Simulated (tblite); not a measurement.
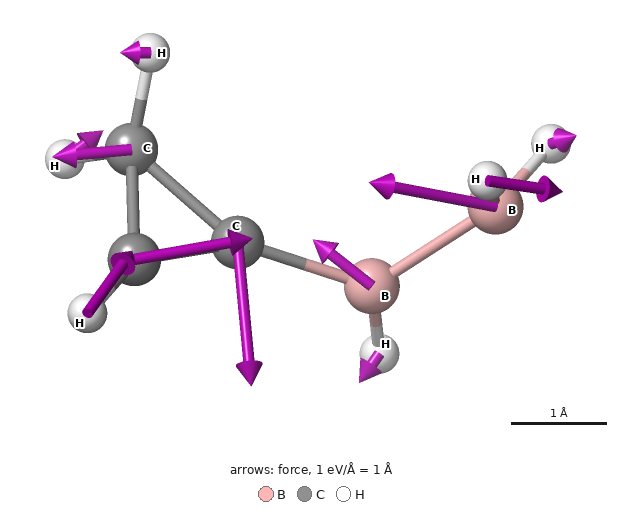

Starting geometry of C3H6B2 with the computed forces as purple arrows. Style: ball-and-stick. Shown at a tilt.

Computed with GFN2-xTB geometry optimisation, gas phase in tblite. 

Q: What follows when this structure is relaxed?

A: It isn't relaxed: the largest force vector, on a C atom, is 1.60 eV/Å. The final displacements follow the starting forces only in part (cosine between the two patterns 0.31). The energy falls by 11.3 kcal/mol in 53 geometry steps. The largest move after the best rigid fit is that of an H atom, 0.83 Å. By element the largest moves are H 0.83 Å, B 0.15 Å, C 0.12 Å. Some distances before and after: B–C 1.555 → 1.505 Å, C–C 1.497 → 1.538 Å, C–H 1.094 → 1.061 Å, B–B 1.661 → 1.630 Å. Bond angles that change, for instance: B–C–C 150.0° → 159.1°, B–B–H 114.4° → 122.6°, H–B–H 122.8° → 114.9°. Cost: 0.3 s on 1 thread of Arm Neoverse N1, on a shared host.
